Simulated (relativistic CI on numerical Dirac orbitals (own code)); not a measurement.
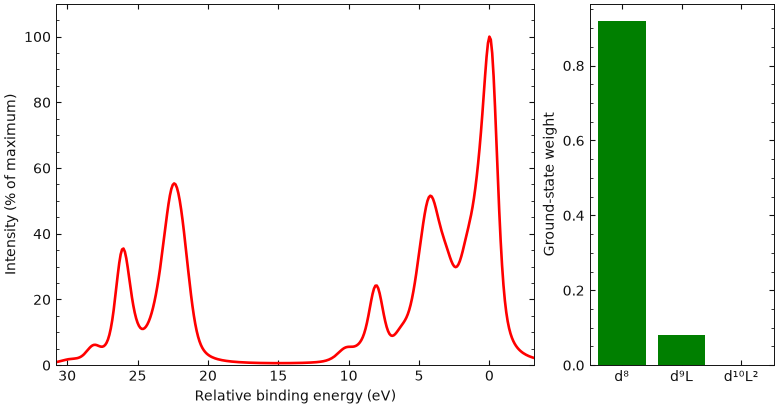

2p photoemission of nominal Cu³⁺ (d⁸) with Δ = 5.8, U_dd = 6.6, U_pd = 7.7, 10Dq = −0.4 (ligand 0), V(eg) = 1, V(t2g) = −1.7 eV, final-state hopping scaled by 0.8. Charge-transfer multiplet model of a cubic metal–ligand cluster, up to 2 ligand holes (L), atomic integrals computed for Dirac–Coulomb–Breit ions and scaled by 0.9, 300 K, Voigt broadening (Lorentzian 0.6 eV, Gaussian 0.8 eV). Energies are counted from the highest peak in the lower part of the range.

### Describe the spectrum and the ground state.

The main maxima lie at 0.0 eV (100), 4.2 eV (52), 8.0 eV (24), 22.4 eV (55) and 26.0 eV (35), heights in % of the largest. The features below about 15 eV belong to the 2p₃/₂ hole, those above mostly to the 2p₁/₂ hole. The ground state is 92 % d⁸ and 8 % d⁹L, with 8.08 d electrons and S = 1.00.
